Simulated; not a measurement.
# RuS: the cost of one run

Computed with an electronic-structure code (DFT PBE+U (U_eff = 6 eV on Ru d), plane waves, PAW, unless a step's input says otherwise).

5 further runs of the same task are left out: 5 that didn't finish.

**1. The system as given**

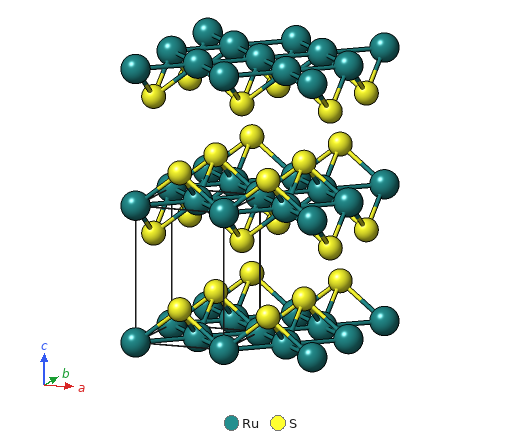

Start, viewed slightly off an axis; ruthenium teal, sulfur yellow. 2×2×2 cells are drawn. Atoms on the faces are drawn again on the opposite ones.

As a file:

```
Ru S
1.0
     3.77183    0.00000    0.00000
     0.00000    3.77183    0.00000
     0.00000    0.00000    5.52268
Ru S
2 2
Direct
  0.00000 0.00000 0.00000
  0.50000 0.50000 0.00000
  0.50000 0.00000 0.26700
  0.00000 0.50000 0.73300
```

Magnetic order typed: opposed in the cell.

**2. From atoms, symmetry kept, no search**

The input, input.yaml:

```yaml
crystal:
  lattice:
    - [3.77183268, 0.0, 0.0]
    - [0.0, 3.77183268, 0.0]
    - [0.0, 0.0, 5.52268339]
  atoms:
    - { symbol: Ru, position: [0.0, 0.0, 0.0], spin: 4.0, spin_axis: [0.707107, 0.707107, 0.0] }
    - { symbol: Ru, position: [0.5, 0.5, 0.0], spin: 4.0, spin_axis: [-0.707107, -0.707107, 0.0] }
    - { symbol: S, position: [0.5, 0.0, 0.267] }
    - { symbol: S, position: [0.0, 0.5, 0.733] }
basis:
  ecutwfc: 420
  ecutrho_ratio: 4
kpoints:
  mp_grid: { grid: [5, 5, 4] }
hamiltonian:
  xc: pbe
  hubbard:
    sites: [{ site: 0, l: d, u_eff: 6.0 }, { site: 1, l: d, u_eff: 6.0 }]
scf:
  occupations: { method: gaussian, width: 0.05 }
  lower_state_search: "off"
  max_iter: 150
output:
  forces: true
  stress: true
  eigenvalues: true
  populations: true
  hubbard: { sites: [{ site: 0, l: d }, { site: 1, l: d }] }
magnetization:
  noncollinear: true
  spin_orbit: true
```

This run includes spin–orbit coupling.

Started as:

```console
> dft run input.yaml --threads 4 --pin off --max-ram 6144MiB --backend cpu --events-out ev --progress --plain --runs-dir out
```

**Question.** How long does this run take on 4 threads of Arm Neoverse N1, shared host, and how much memory does it need?

About 83 s, with a peak of 0.99 GiB.
